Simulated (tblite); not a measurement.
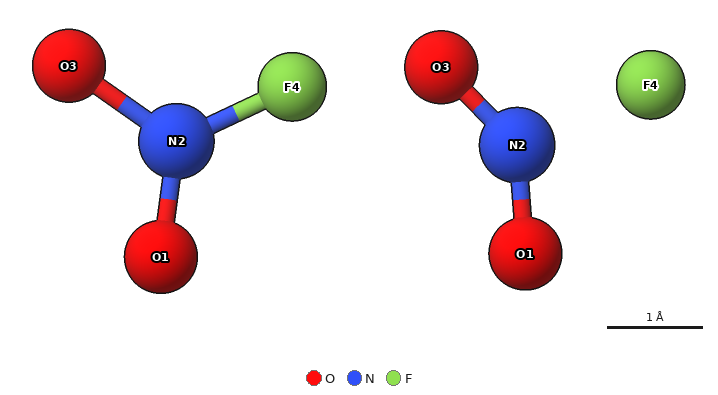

Two geometries of NO₂F, drawn at one scale. One is the start of a relaxation, the other its converged end. Style: ball-and-stick. Shown face on.

Theory: tblite, GFN2-xTB geometry optimisation, gas phase. 

> Which one is relaxed?

The right one is the relaxed one. The largest move after the best rigid fit is that of N2, 0.20 Å. By element the largest moves are N 0.20 Å, O 0.14 Å, F 0.02 Å. Near-neighbour distances that change, for instance: N2–O3 1.383 → 1.145 Å, N2–F4 1.348 → 1.544 Å, O1–N2 1.229 → 1.145 Å. Among the angles between lasting bonds that change: O1–N2–O3 117.5° → 140.2°. The energy falls by 43.9 kcal/mol in 9 geometry steps. Cost: 0.03 s on 1 thread of Arm Neoverse N1 (shared host).
